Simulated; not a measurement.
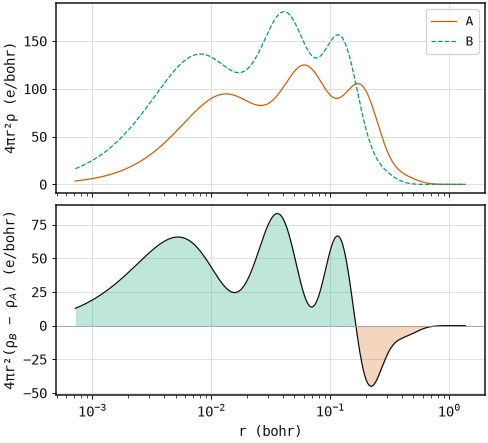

Two nuclei with the same 30 electrons, [Ar] 3d10 4s2, were computed: Pu⁶⁴⁺; Yb⁴⁰⁺. Level of theory: scalar-relativistic Kohn-Sham, PBE, spin-polarised, spherical densities, point nucleus. Computed with the in-house radial solver.

The plot shows both radial densities and the radial density of run B less that of run A; on the logarithmic r axis, areas aren't charges.

**Which run is A and which is B? Where does the charge move?**

A is Yb⁴⁰⁺; B is Pu⁶⁴⁺. B holds 7.2 electrons more than A where the difference is positive (most at r = 0.036 bohr) and 7.2 electrons fewer where it is negative (most at r = 0.22 bohr), with no net change. The larger nuclear charge draws every shell in.

Time and hardware: two timed runs behind this needed 0.16 s of wall time each, on one thread (processor not recorded).
